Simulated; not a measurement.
```sh
dft run in.yaml --threads 2 --pin off --events-out ev --progress --plain --max-ram 4352MiB
```

```yaml
crystal:
  periodic: [false, false, false]
  atoms:
    - {symbol: C, position_ang: [-1.218842, -0.666522, -0.193589]}
    - {symbol: Si, position_ang: [0.246930, 0.153809, 0.031856]}
    - {symbol: Br, position_ang: [1.976991, -0.923974, 1.106605]}
    - {symbol: H, position_ang: [-1.950962, -0.030189, -0.719600]}
    - {symbol: H, position_ang: [0.945893, 1.466875, -0.225272]}
basis:
  gaussian: {orbitals: "def2-TZVPPD.json"}
total_charge: -1
hamiltonian: {xc: {name: wB97M-V}}
```

Describe the molecule in this file.

Formula CH₂BrSi⁻. Its SMILES string is `[H]/[C-]=[SiH]/Br`. Among its groups: Si–H bond. This geometry has Cs symmetry. All atoms lie on one plane. Coordination: 1 C bent; 1 Si trigonal planar.

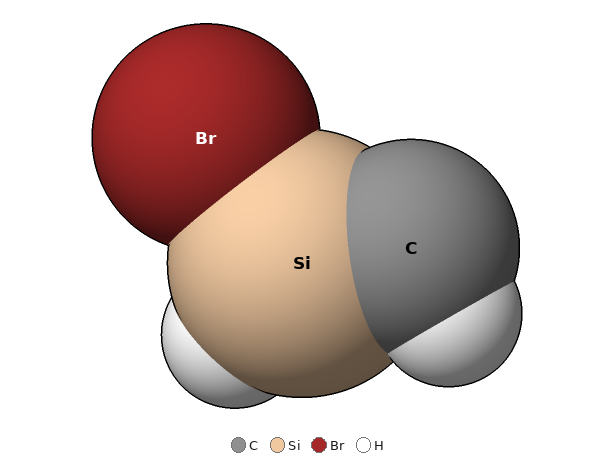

Time and hardware: a run of the wB97M-V/def2-TZVPPD calculation behind this (5 atoms in its input) took 4.4 s of wall time on 2 threads of Intel Xeon 6975P-C. The host was shared, and the program was a development build.
